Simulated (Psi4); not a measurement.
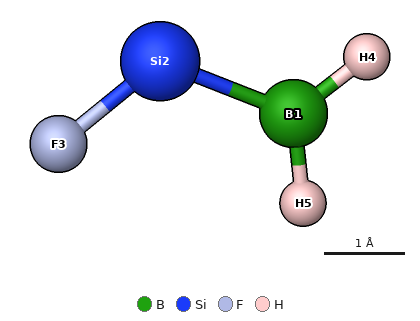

**Figure 1.** The input geometry (ball-and-stick view, seen at a tilt; atoms are numbered from 1 in the order of the input).

# Run report: BSiH$_{2}$F, field calculation

The run: field calculation of BSiH$_{2}$F, multiplicity 3. Method and program: ZAPT2/6-311++G**, ROHF, sfX2C, in an applied electric field (Psi4 1.11).

The run did not end well. The geometry comes from this level: GFN2-xTB.

Log
```
Psi4 1.11 release

RuntimeError:
Fatal Error: PointGroup: Unknown point group name provided.

Printing out the relevant lines from the Psithon --> Python processed input file:
    from psi4.driver.wrapper_database import database, db, DB_RGT, DB_RXN
    from psi4.driver.wrapper_autofrag import auto_fragments
    psi4_io = core.IOManager.shared_object()
    core.set_memory_bytes(1600000000)

--> geom = geometry("""
      0 3
      B      0.44399115     1.29578520    -0.23457170
      Si    -1.68189405    -1.52589715    -0.55493697
      F     -0.98241192    -4.11228971     1.05626242
      H     -0.00066140     3.15034353    -1.35621865

!----------------------------------------------------------------------------------!
!                                                                                  !
! Fatal Error: PointGroup: Unknown point group name provided.                      !
!                                                                                  !
!----------------------------------------------------------------------------------!

    Psi4 run time: 0:00:00.00
```

This output came from the following input.

Input file (input.inp)
```
memory 1600 MB

molecule geom {
  0 3
  B      0.44399115     1.29578520    -0.23457170
  Si    -1.68189405    -1.52589715    -0.55493697
  F     -0.98241192    -4.11228971     1.05626242
  H     -0.00066140     3.15034353    -1.35621865
  H      2.22097622     1.19205814     1.08946491
  units bohr
  symmetry td
  no_reorient
  no_com
}

set basis 6-311++G**
set reference rohf
set freeze_core true
set perturb_h true
set perturb_with dipole
set perturb_dipole [0.0, 0.0, 0.001]
set relativistic x2c

e_tot, wfn = energy('zapt2', return_wfn=True)
```

Command:
```bash
psi4 -i input.inp -o input.out -n 1
```

Outcome

| quantity | value |
| --- | --- |
| outcome | ended with an error |
| hardware | 1 thread of Intel Xeon (Sapphire Rapids), 64 GiB of memory available, shared host |
| wall time | 1.1 s |
| peak memory | 0.13 GiB |

Diagnosis

Some settings of this run were drawn to be unusual or wrong (symmetry set to td (from c1)). The run ended with an error: “Fatal Error: PointGroup: Unknown point group name provided.”
